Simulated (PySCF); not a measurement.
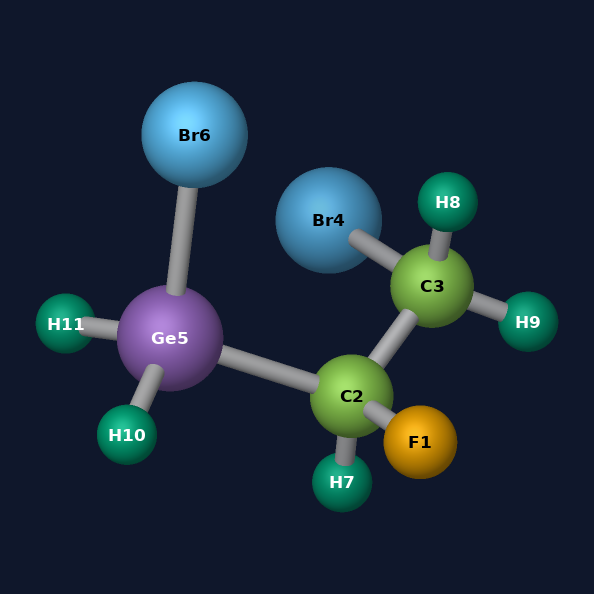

Computed geometry: GFN2-xTB optimisation. No frequency run is at hand to confirm it as a minimum. Level of theory: B3LYP/pcJ-1 (pcSseg-1 on Br) (pcSseg-1 on Ge) indirect spin-spin coupling, non-relativistic, gas phase (PySCF 2.14.0). Isotopes: 13C, 19F, 1H.

Give the spin–spin coupling constants of these pairs, with the number of bonds between them: F1/C2, F1/H7, F1/C3, F1/H11, F1/H9, F1/H10, F1/H8.

```csv
pair,bonds apart,J (Hz)
"F1, C2",1,−252.1
"F1, H7",2,54.8
"F1, C3",2,17.8
"F1, H11",3,28.1
"F1, H9",3,6.6
"F1, H10",3,7.2
"F1, H8",3,5.5
```

Density functionals are unreliable for couplings to fluorine, so those rows may be far off.

The geometry is semi-empirical. Around Br, Ge such bond lengths and angles can be off by a tenth of an ångström or more and by several degrees, and values that hang on the shape move with them.

The PySCF run behind this (11 atoms in its input) took 2.1 min of wall time on one thread of Arm Neoverse V1, with a peak memory of 1.1 GiB. The host was shared with other jobs, which can slow a run.
